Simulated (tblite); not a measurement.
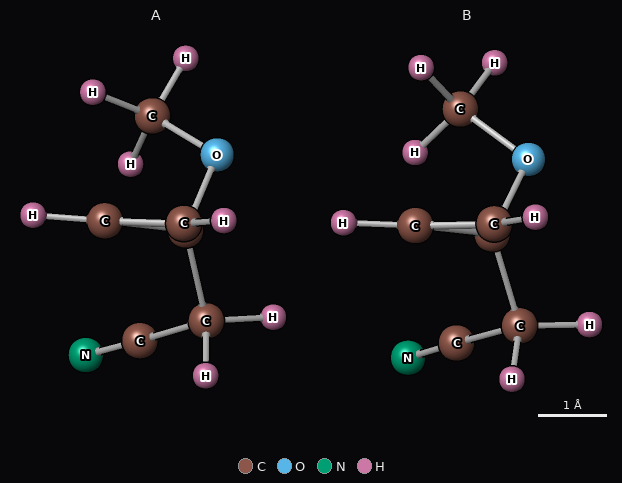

Two geometries of C$_{6}$H$_{7}$NO, drawn at one scale. One is the start of a relaxation, the other its converged end. The picture is a ball-and-stick view, seen from a free direction.

Computed with tblite, GFN2-xTB geometry optimisation, gas phase. 

Q: Which geometry has the lower energy?

A: Structure A is the relaxed one. The largest moves after the best rigid fit, 0.48 Å, are those of H atoms. By element the largest moves are H 0.48 Å, N 0.20 Å, O 0.16 Å, C 0.12 Å. Some distances before and after: C–O 1.466 → 1.403 Å, C–C 1.442 → 1.497 Å, C–C 1.482 → 1.440 Å, C–C 1.509 → 1.536 Å. Bond angles that change, for instance: C–C–C 104.6° → 110.9°, C–C–C 115.8° → 120.4°, O–C–C 124.3° → 120.2°. The energy falls by 0.277 eV in 94 geometry steps.
